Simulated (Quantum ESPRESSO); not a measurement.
# Band structure of arsenene, 1 layer

Arsenene, 1 layer; a = 3.610 Å in the plane. These bands were computed with PBE in Quantum ESPRESSO. Dots are the computed points. Zero is the top of the valence band.

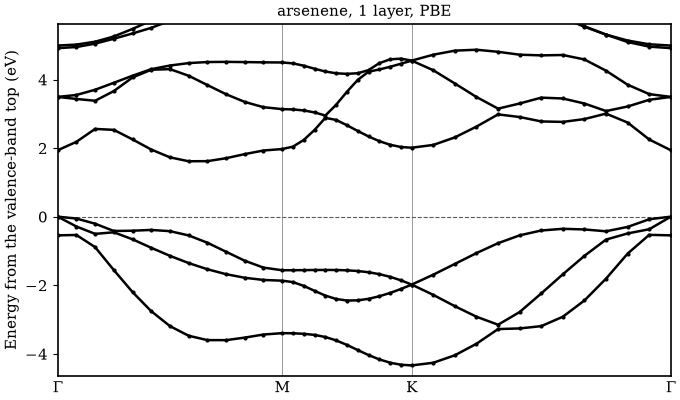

On the lines shown, the highest filled state is at Γ, the lowest empty one between M and Γ (about 42 % of the way from M). The gap between them is 1.62 eV and indirect; the smallest vertical gap is 1.94 eV, at Γ. The uppermost set of filled bands, three in number, spans 4.3 eV on these lines. PBE as a rule gives too small a gap, so the measured one is probably larger. The run leaves out spin–orbit coupling, which splits some of these bands by up to a few tenths of an eV.

```
point  highest filled (eV)  lowest empty (eV)  difference (eV)
    Γ                 0.00               1.94             1.94
    M                −1.56               1.97             3.53
    K                −1.98               2.01             3.99
```

Wall times in the study that this comes from, which may hold more runs than are used here (Quantum ESPRESSO's pw.x, PBE, As, 2 atoms, cutoff 40 Ry), all on 4 MPI ranks of Arm Neoverse V1, shared host:

| run | k-mesh | wall time |
| --- | --- | --- |
| SCF | 12×12×1 | 8.7 s |
| bands at fixed density | – | 14 s |

Each time is that of one step. Some steps read the files of earlier runs, which need not all be listed here.

[This study's Quantum ESPRESSO runs used version 7.5.]
